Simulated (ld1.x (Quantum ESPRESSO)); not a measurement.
# Eu: generating and testing a TM potential

Aim: build the potential from the settings below, then test how well it stands in for the atom: other configurations, scattering, ghost states and the plane-wave cutoff that it needs.

Method: ld1.x (Quantum ESPRESSO) 7.5, PBEsol, scalar-relativistic.

### 1 The atom and the settings

The settings as typed:

* element: europium (Eu, Z = 63)
* type: norm-conserving Troullier–Martins (Kleinman–Bylander form)
* frozen core: [Kr] 4d10
* valence charge: 17
* reference configuration: 4f7 5s2 5p6 5d0 6s2 6p0
* partial waves: 5s (bound): rc 2.05 bohr; 5p (bound): rc 2.20 bohr; 4f (bound): rc 0.90 bohr; 5d (bound, empty): rc 2.20 bohr
* occupied shells without a wave: 6s
* local potential: the d channel
* core correction: Bessel-smoothed model core inside 0.40 bohr

The nodes and maxima of the atom's own shells, from an earlier all-electron run, set the scale for the radii.

All-electron outer shells of the reference configuration (PBEsol, scalar-relativistic, ld1.x):

| shell | level (eV) | outermost node (bohr) | outermost maximum (bohr) |
| --- | --- | --- | --- |
| 4p | -258.03 | 0.30 | 0.55 |
| 4d | -134.71 | 0.27 | 0.57 |
| 5s | -44.70 | 0.67 | 1.23 |
| 5p | -23.79 | 0.72 | 1.41 |
| 6s | -3.64 | 1.67 | 3.60 |
| 4f | -2.76 | – | 0.60 |
| 5d | -1.57 | 0.82 | 2.16 |
| 6p | -1.18 | 2.02 | 4.86 |

### 2 Generation

Eu.in

```
 &input
   title='Eu', zed=63., rel=1, dft='PBESOL', iswitch=3,
   config='[Xe] 4f7 5d0 6s2 6p0',
   nld=4, rlderiv=2.40, eminld=-5.0, emaxld=5.0, deld=0.02
 /
 &inputp
   pseudotype=2, tm=.true., lloc=2,
   nlcc=.true., new_core_ps=.true., rcore=0.40,
   file_pseudopw='Eu.UPF', file_wfcaegen='ae.wfc', file_wfcncgen='nc.wfc', file_beta='beta', file_chi='chi'
 /
4
5S  1  0   2.00   0.00  2.05  2.05  0.0
5P  2  1   6.00   0.00  2.20  2.20  0.0
4F  4  3   7.00   0.00  0.90  0.90  0.0
5D  3  2   0.00   0.00  2.20  2.20  0.0
 &test
   configts(1)='4f7 5s2 5p6 5d0 6s2 6p0'
 /
```

Run with:

```bash
$ ld1.x < Eu.in > Eu.out
```

What the program wrote to Eu.out (without the banner and most projector matrices):

```text
     Program LD1 v.7.5
     --------------------------- All-electron run ----------------------------

     Eu
     scalar relativistic calculation

     atomic number is 63.00
     dft =PBESOL   lsd =0 sic =0 latt =0  beta=0.20 tr2=1.0E-14
     Exchange-correlation= PBESOL
                           (   1   4  10   8   0   0   0)
     mesh =1261 r(mesh) = 100.16965 a.u. xmin = -7.00 dx = 0.01250
     1 Ry =  13.60569312 eV, c = 137.03599908

     n l     nl                  e(Ry)          e(Ha)          e(eV)
     1 0     1S 1( 2.00)     -3553.7309     -1776.8654    -48350.9715
     2 0     2S 1( 2.00)      -583.5895      -291.7948     -7940.1398
     2 1     2P 1( 6.00)      -520.0039      -260.0019     -7075.0130
     3 0     3S 1( 2.00)      -128.4046       -64.2023     -1747.0340
     3 1     3P 1( 6.00)      -108.6199       -54.3100     -1477.8492
     4 0     4S 1( 2.00)       -25.4729       -12.7365      -346.5767
     4 1     4P 1( 6.00)       -18.9645        -9.4823      -258.0254
     3 2     3D 1(10.00)       -82.1628       -41.0814     -1117.8816
     5 0     5S 1( 2.00)        -3.2852        -1.6426       -44.6975
     5 1     5P 1( 6.00)        -1.7487        -0.8743       -23.7917
     4 2     4D 1(10.00)        -9.9012        -4.9506      -134.7128
     4 3     4F 1( 7.00)        -0.2026        -0.1013        -2.7562
     5 2     5D 1( 0.00)        -0.1157        -0.0579        -1.5748
     6 0     6S 1( 2.00)        -0.2676        -0.1338        -3.6408
     6 1     6P 1( 0.00)        -0.0867        -0.0433        -1.1793

     final scf error:  7.2E-15 reached in  32 iterations

     Etot =  -21680.610364 Ry,  -10840.305182 Ha, -294979.731335 eV

     Ekin =   23227.303023 Ry,   11613.651512 Ha,  316023.557008 eV
     Encl =  -52855.098254 Ry,  -26427.549127 Ha, -719130.246825 eV
     Eh   =    8423.628362 Ry,    4211.814181 Ha,  114609.302478 eV
     Exc  =    -476.443496 Ry,    -238.221748 Ha,   -6482.343996 eV

     normalization and overlap integrals

     s(1S/1S) =  1.000000  <r> =   0.0223  <r2> =    0.0007  r(max) =   0.0142
     s(2S/2S) =  1.000000  <r> =   0.0951  <r2> =    0.0107  r(max) =   0.0806
     s(2P/2P) =  1.000000  <r> =   0.0839  <r2> =    0.0086  r(max) =   0.0652
     s(3S/3S) =  1.000000  <r> =   0.2497  <r2> =    0.0712  r(max) =   0.2304
     s(3P/3P) =  1.000000  <r> =   0.2481  <r2> =    0.0713  r(max) =   0.2247
     s(4S/4S) =  1.000000  <r> =   0.5662  <r2> =    0.3618  r(max) =   0.5256
     s(4P/4P) =  1.000000  <r> =   0.5996  <r2> =    0.4089  r(max) =   0.5526
     s(3D/3D) =  1.000000  <r> =   0.2260  <r2> =    0.0600  r(max) =   0.1839
     s(5S/5S) =  1.000000  <r> =   1.3804  <r2> =    2.1459  r(max) =   1.2298
     s(5P/5P) =  1.000000  <r> =   1.6302  <r2> =    3.0283  r(max) =   1.4111
     s(4D/4D) =  1.000000  <r> =   0.6543  <r2> =    0.4971  r(max) =   0.5737
     s(4F/4F) =  1.000001  <r> =   0.9775  <r2> =    1.3478  r(max) =   0.5956
     s(5D/5D) =  1.000000  <r> =   3.3501  <r2> =   14.2201  r(max) =   2.1584
     s(6S/6S) =  1.000000  <r> =   4.2464  <r2> =   20.4952  r(max) =   3.6034
     s(6P/6P) =  1.000000  <r> =   5.9634  <r2> =   41.0214  r(max) =   4.8640

     ------------------------ End of All-electron run ------------------------

     --------------------- Generating NC pseudopotential ---------------------

      Generating local pot.: lloc=2, matching radius rcloc =   2.2000

      Computing core charge for nlcc:

       r > 0.40 : true rho core
      Core charge pseudized with two Bessel functions
      Integrated core pseudo-charge :  29.59

      Wfc   5S  rcut= 2.028  Using Troullier-Martins method

      Wfc   5P  rcut= 2.186  Using Troullier-Martins method

      Wfc   4F  rcut= 0.911  Using Troullier-Martins method

     ------------------- End of pseudopotential generation -------------------

     [... the all-electron block is printed once more ...]


     Computing logarithmic derivative in   2.40040
     Computing logarithmic derivative in   2.40040
     Computing the partial wave expansion
     R is outside the sphere for l=    0 j= 0.00
     R is outside the sphere for l=    1 j= 0.00
       no projector for channel:   2
     R is outside the sphere for l=    3 j= 0.00

     ---------------------- Testing the pseudopotential ----------------------

     Eu
     scalar relativistic calculation

     atomic number is 63.00   valence charge is 17.00
     dft =PBESOL   lsd =0 sic =0 latt =0  beta=0.20 tr2=1.0E-14
     mesh =1261 r(mesh) = 100.16965 xmin = -7.00 dx = 0.01250

     n l     nl             e AE (Ry)        e PS (Ry)    De AE-PS (Ry)
     4 3     4F   1( 7.00)       -0.20258       -0.20238       -0.00020
     1 0     5S   1( 2.00)       -3.28520       -3.28520        0.00000
     2 1     5P   1( 6.00)       -1.74866       -1.74866        0.00000
     3 2     5D   1( 0.00)       -0.11575       -0.11574       -0.00000
     2 0     6S   1( 2.00)       -0.26760       -0.24238       -0.02522  !
     3 1     6P   1( 0.00)       -0.08668       -0.09193        0.00526  !

     eps = 7.1E-16  iter = 17

     Etot =  -21680.610364 Ry,  -10840.305182 Ha, -294979.731335 eV
     Etotps =  -301.875349 Ry,    -150.937674 Ha,   -4107.223356 eV

     Ekin =     233.510364 Ry,     116.755182 Ha,    3177.070354 eV
     Encl =    -387.049497 Ry,    -193.524748 Ha,   -5266.076678 eV
     Ehrt =     175.888272 Ry,      87.944136 Ha,    2393.081855 eV
     Ecxc =    -143.364818 Ry,     -71.682409 Ha,   -1950.577721 eV
     (Ecc =    -110.589830 Ry,     -55.294915 Ha,   -1504.651286 eV)
     Epseu=    -180.859670 Ry,     -90.429835 Ha,   -2460.721166 eV

     ---------------------- End of pseudopotential test ----------------------
```

Run time: 2.4 s. Hardware: 1 thread, shared host. This counts the later configuration tests of the new file too.

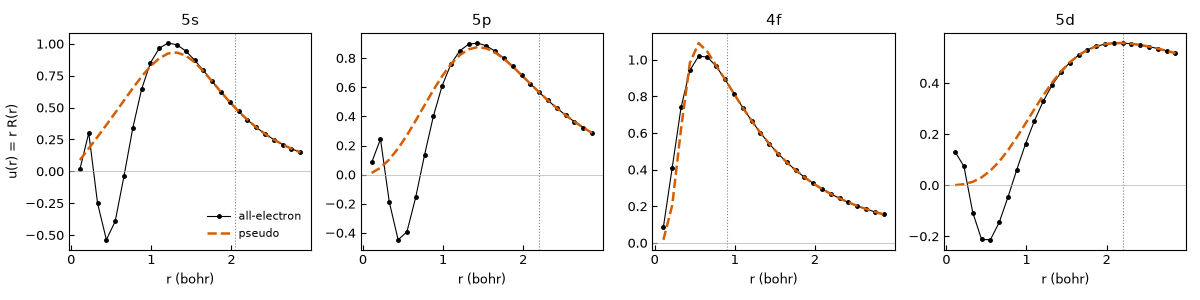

All-electron and pseudo partial waves (5s, 5p, 4f, 5d), with the matching radii dotted. The curves join 26 sampled radii, too few to resolve the innermost nodes.

(Continued in part 2 of 2.)
